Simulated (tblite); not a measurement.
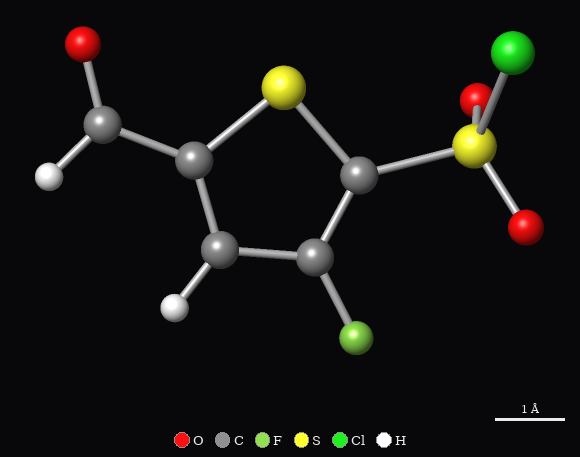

C$_{5}$H$_{2}$ClFO$_{3}$S$_{2}$, before the relaxation. A ball-and-stick model, seen face on.

These are results of tblite 0.8.0, GFN2-xTB geometry optimisation, gas phase, not measurements.

```xyz
14

O    -3.2507    1.5938    0.7514
C    -2.8904    0.5284    0.2765
C    -1.5025    0.1187    0.0709
C    -1.0451   -1.0694   -0.4401
C     0.3687   -1.0920   -0.4890
F     1.0506   -2.1463   -0.9571
C     0.9604    0.0675   -0.0580
S     2.6468    0.5716    0.0674
O     2.8154    1.6345   -0.8945
O     3.4239   -0.6481    0.0372
Cl    2.9678    1.3820    1.9060
S    -0.2310    1.1922    0.4381
H    -3.6429   -0.2301    0.0086
H    -1.6717   -1.9031   -0.7397
```

### Predict the outcome.

Cl11 moves most after the best rigid fit: 1.31 Å. By element the largest moves are Cl 1.31 Å, O 1.15 Å, F 0.64 Å, H 0.51 Å, S 0.40 Å, C 0.29 Å. Some distances before and after: C3–S12 1.704 → 1.738 Å, S8–O10 1.447 → 1.420 Å, S8–O9 1.443 → 1.423 Å, O1–C2 1.221 → 1.201 Å. Bond angles that change, for instance: C7–S8–Cl11 109.2° → 100.6°, C7–S8–O10 105.7° → 111.1°, C5–C7–S8 132.6° → 128.7°. Among other motions, torsion angles change about C7–S8 by about 55°. Over 107 geometry steps the energy falls by 5.55 kcal/mol.

Final geometry:

```xyz
14

O    -3.3137    1.6842    0.2085
C    -2.9202    0.5578    0.0744
C    -1.5169    0.1729   -0.0097
C    -1.0099   -1.0989   -0.1636
C     0.3912   -1.0886   -0.2016
F     1.1365   -2.1786   -0.3271
C     0.9216    0.1708   -0.0863
S     2.6149    0.6545   -0.0666
O     2.6560    2.0761   -0.1109
O     3.3767   -0.1154   -0.9850
Cl    3.1425    0.0840    1.8031
S    -0.2666    1.3760    0.0845
H    -3.6101   -0.3037    0.0032
H    -1.6027   -1.9913   -0.2452
```

The end point in the same view:

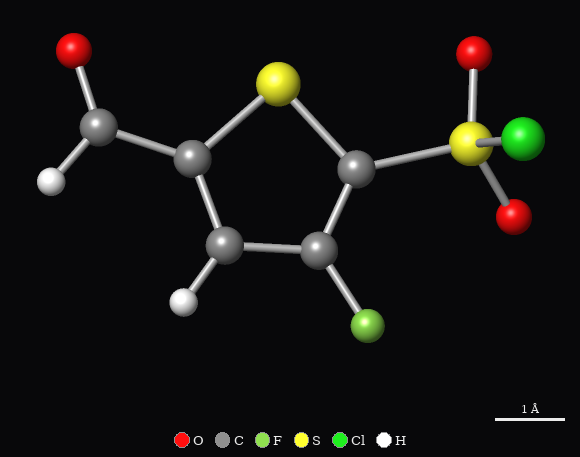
